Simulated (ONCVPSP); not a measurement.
## Pseudopotential generation, with input and output: Be

- system: beryllium (Be, Z = 4), core [He], reference valence 2s1 2p1, valence charge 2.
- method: ONCV potential, LDA (Perdew-Wang 92), scalar-relativistic, made with ONCVPSP 4.0.1

## The input
```
# ATOM AND REFERENCE CONFIGURATION
# atsym  z   nc   nv     iexc    psfile
  Be 4.00    1    2  -001012      upf
#
#   n    l    f
    1    0    2.00
    2    0    1.00
    2    1    1.00
#
# PSEUDOPOTENTIAL AND OPTIMIZATION
# lmax
    1
#
#   l,   rc,      ep,       ncon, nbas, qcut
    0    2.05    0.00    4    7    4.10
    1    4.00    0.00    4    9    4.30
#
# LOCAL POTENTIAL
# lloc, lpopt,  rc(5),   dvloc0
    0    5    2.05    0.00
#
# VANDERBILT-KLEINMAN-BYLANDER PROJECTORs
# l, nproj, debl
    0    0    1.00
    1    2    3.30
#
# MODEL CORE CHARGE
# icmod, fcfact, rcfact
    3    3.00    1.30
#
# LOG DERIVATIVE ANALYSIS
# epsh1, epsh2, depsh
   -2.00    5.00    0.02
#
# OUTPUT GRID
# rlmax, drl
    6.00    0.01
#
# TEST CONFIGURATIONS
# ncnf
    4
# nvcnf
#   n    l    f
    2
    2    0    2.00
    2    1    0.00
#
    2
    2    0    1.00
    2    1    0.00
#
    2
    2    0    1.50
    2    1    0.00
#
    2
    2    0    0.00
    2    1    1.00
#
```

Run as:
```bash
oncvpsp.x < Be.dat > Be.out
```

## Log (extracts)
```
ONCVPSP  (Optimized Norm-Conservinng Vanderbilt PSeudopotential)
scalar-relativistic version 4.0.1

#   n    l    f        energy (Ha)
    1    0    2.00    -3.9046387E+00
    2    0    1.00    -2.2548965E-01
    2    1    1.00    -9.5544469E-02

Reference configufation results
  iterations    21
  all-electron total energy (Ha)   -1.43200155D+01

Begin loop to  construct optimized pseudo wave functions
and semi-local pseudopoentials for all angular momenta

Calculating optimized projector #   1

 for l=   0

    Fraction of norm inside rc  0.363543
    Optimizing pswf for qcut=   4.10 a_B^-1,  ecut=   8.39 Ha
    Residual kinetic energy error=  5.33D-05 Ha

    Energy error per electron        Cutoff
         Ha          eV             Ha
         0.01000     0.27211        2.63
         0.00100     0.02721        5.59
         0.00010     0.00272        7.74
         0.00001     0.00027       22.25

   Wellstate for l =  1  n =  7
     eigenvalue =   3.2045
     asymptotic potential =   3.7045
     half-point radius =  6.3901

Calculating optimized projector #   1

 for l=   1

    Fraction of norm inside rc  0.761451
    Optimizing pswf for qcut=   4.30 a_B^-1,  ecut=   9.23 Ha
    Residual kinetic energy error=  2.58D-10 Ha

    Energy error per electron        Cutoff
         Ha          eV             Ha
         0.01000     0.27211        2.52
         0.00100     0.02721        3.95
         0.00010     0.00272        5.15
         0.00001     0.00027        6.24

Calculating optimized projector #   2

 for l=   1

    Fraction of norm inside rc  0.237223
    Optimizing pswf for qcut=   4.30 a_B^-1,  ecut=   9.23 Ha
    Residual kinetic energy error=  1.44D-05 Ha

    Energy error per electron        Cutoff
         Ha          eV             Ha
         0.01000     0.27211        6.34
         0.00100     0.02721        7.22
         0.00010     0.00272        8.30
         0.00001     0.00027       13.18

Construct Vanderbilt / Kleinmman-Bylander projectors

B matrix Hermiticity error, ll=   1
   1   2    2.5541E-05

  Orthonormal projector coefficients  1.5821E+00 -6.8558E-01

Model core correction analysis
  based on d2Exc/dn_idn_j

d2excae - all-electron derivatives

   -4.899869D-02   -4.101189D-02
   -4.102408D-02   -3.780379D-02

d2excps - pseudofunction derivatives with no core correction

   -5.172193D-02   -4.414286D-02
   -4.415552D-02   -4.044758D-02

rms 2nd derivative error    2.916101E-03

rmatch, rhocmatch    1.0395    0.2472

Teter function model core charge with specified parameters

d2excps - pseudofunction derivatives with core correction

   -4.983324D-02   -4.284934D-02
   -4.285963D-02   -3.952674D-02

rms 2nd derivative error    1.613268E-03

Pseudoatom total energy   -0.865517

Diagnostic tests using Vanderbilt-Kleinman-Bylander pseudopotentials
  1 or more projectors used as specified by nproj input data

   l    rcore       rmatch      e in        delta e   norm test  slope test

   0   2.0558137   2.1182327  -0.2254896  -0.0000006   0.9999999   1.0000210

   1   4.0175159   4.1394964  -0.0955445  -0.0000001   0.9999888   0.9999906
run_diag: lschvkbbe ERROR   2   5   1  60  3.20445553E+00  3.57490108E+00
   1   4.0175159   4.1394964   3.2044555   0.3704456   7.0450214   1.5113712

 Testing for bound ghosts
   n   l    E NL Schr. Eq   E Basis Diag.   E Cutoff

   2   1       -0.095545       -0.095402     24.47

 Testing for highly-localized positive-energy ghosts
       l    <radius>/rc     E Basis Diag.   E Cutoff

       1        0.885873        3.695889     24.47  WARNING - GHOST(+)

Test configuration 0

   n   l     f        eae           eps        diff
   1   0  2.0000   -3.90463869
   2   0  1.0000   -0.22548965   -0.22549030   -6.48D-07
   2   1  1.0000   -0.09554447   -0.09554454   -7.23D-08

    Total energies and differences
      AE_ref= -1.43200155D+01  AE_tst= -1.43200155D+01  dif=  0.00D+00
      PS_ref= -8.65516845D-01  PS_tst= -8.65516845D-01  dif= -8.88D-16
      PSP excitation error=  8.88D-16

Test configuration 1

   n   l     f        eae           eps        diff
   1   0  2.0000   -3.85671908
   2   0  2.0000   -0.20580353   -0.20454616    1.26D-03

    Total energies and differences
      AE_ref= -1.43200155D+01  AE_tst= -1.44493013D+01  dif= -1.29D-01
      PS_ref= -8.65516845D-01  PS_tst= -9.94430410D-01  dif= -1.29D-01
      PSP excitation error= -3.72D-04

Test configuration 2

   n   l     f        eae           eps        diff
   1   0  2.0000   -4.27849389
   2   0  1.0000   -0.50128149   -0.49781260    3.47D-03

    Total energies and differences
      AE_ref= -1.43200155D+01  AE_tst= -1.40997026D+01  dif=  2.20D-01
      PS_ref= -8.65516845D-01  PS_tst= -6.47047904D-01  dif=  2.18D-01
      PSP excitation error=  1.84D-03

Test configuration 3

   n   l     f        eae           eps        diff
   1   0  2.0000   -4.05262691
   2   0  1.5000   -0.34761241   -0.34546458    2.15D-03

    Total energies and differences
      AE_ref= -1.43200155D+01  AE_tst= -1.43115522D+01  dif=  8.46D-03
      PS_ref= -8.65516845D-01  PS_tst= -8.57518160D-01  dif=  8.00D-03
      PSP excitation error=  4.65D-04

Test configuration 4

   n   l     f        eae           eps        diff
   1   0  2.0000   -4.29427595
   2   1  1.0000   -0.36416527   -0.36713642   -2.97D-03

    Total energies and differences
      AE_ref= -1.43200155D+01  AE_tst= -1.39595686D+01  dif=  3.60D-01
      PS_ref= -8.65516845D-01  PS_tst= -5.00700854D-01  dif=  3.65D-01
      PSP excitation error= -4.37D-03
```

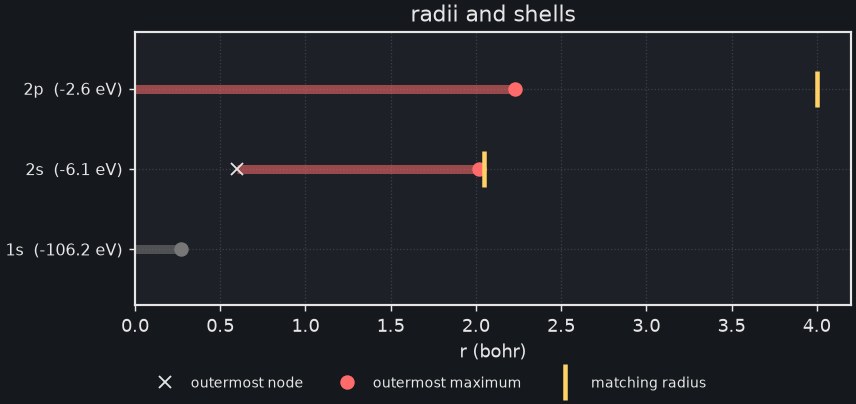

Outer shells of the all-electron reference atom: each bar runs from the outermost node (or the nucleus) to the outermost maximum of u(r); the tick is the radius chosen for the pseudo-wave. Shells without a tick have no pseudo-wave of their own. Levels, nodes and maxima are from ld1.x, scalar-relativistic.

- Radii against the shells: 2s: 2.05 bohr, outside the maximum; 2p: 4.00 bohr, outside the maximum.

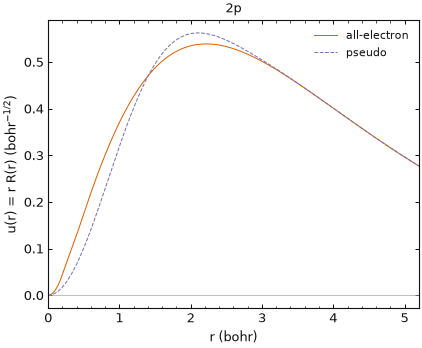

All-electron valence functions (solid) with their pseudo partners (dashed). Reference configuration 2s1 2p1.

- Matching radii: 2p at 4.00 bohr. The curves merge smoothly, so the plot gives these only roughly.
- Nodes of the pseudo-waves: 2p has no node.
- Cutoffs needed: 5.6 Ha (loose) and 7.7 Ha (tight), as the cutoffs at which the residual kinetic energy of the hardest occupied pseudo-wave falls to 1 and 0.1 mHa per electron.

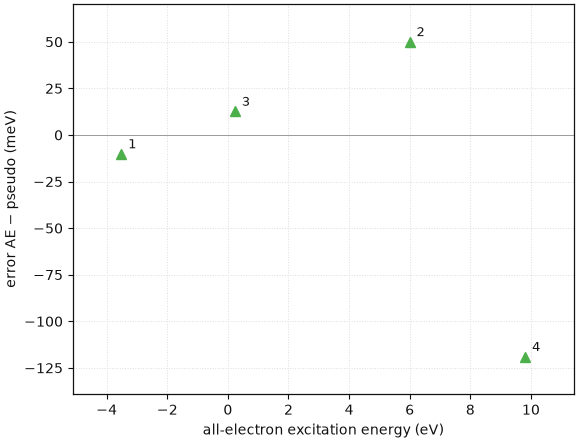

Errors, all-electron minus pseudo, of the energies of valence configurations relative to the unpolarised reference 2s1 2p1. Points: 1 = 2s2 2p0; 2 = 2s1 2p0; 3 = 2s1.5 2p0; 4 = 2s0 2p1.

- Worst configuration: 2s0 2p1 (charge +1): the error is -119 meV on an all-electron energy of +9.81 eV relative to the reference, or 1.2 %.
- Errors in meV: 2s2 2p0: -10; 2s1 2p0: +50; 2s1.5 2p0: +13; 2s0 2p1: -119.
- Configurations within 10 meV and within 50 meV: 0 and 2 of 4.

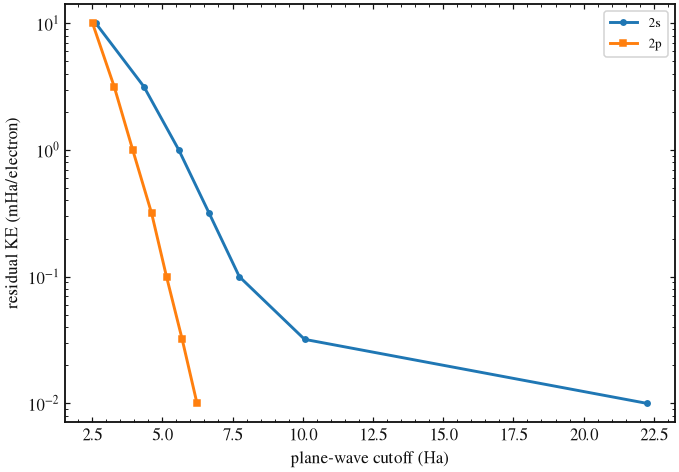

Residual kinetic energy of the pseudo-waves (the first of each channel, and further valence shells) beyond the plane-wave cutoff, as the generator prints it.

- Cutoffs for the occupied states: 5.6 Ha for 1 mHa and 7.7 Ha for 0.1 mHa per electron. The first is set by 2s.
- Cutoffs for 1 mHa per electron: 2s: 5.6 Ha; 2p: 3.9 Ha.
- Hardest wave at 1 mHa per electron: 2s, with rc = 2.05 bohr and qcut = 4.1 1/bohr. The optimisation minimises, but can't always remove, the kinetic energy above qcut²/2 = 8.4 Ha, and a larger rc would as a rule soften the wave at some cost in transferability.

## Results in brief

- outcome: generated
- cutoffs needed: 5.6 Ha and 7.7 Ha (the cutoffs at which the residual kinetic energy of the hardest occupied pseudo-wave falls to 1 and 0.1 mHa per electron)
- ghost test: no bound ghost flagged; GHOST(+) flagged for p at 100.6 eV
- largest excitation error: -119 meV (all-electron minus pseudo) for 2s0 2p1, out of 4 test configurations
- rms error of d²Exc/dni dnj: 2.92 mHa without and 1.61 mHa with the model core
- range over which the phases arctan(r R′/R) at the test radius agree within 0.05 rad (a looser test near the poles than one of phase shifts): s: up to about 1.5 Ha; p: between about -0.1 and 0.0 Ha; d: not judged, local potential alone; f: not judged, local potential alone
- hardware: 1 CPU thread, shared host
- wall time: 1.9 s
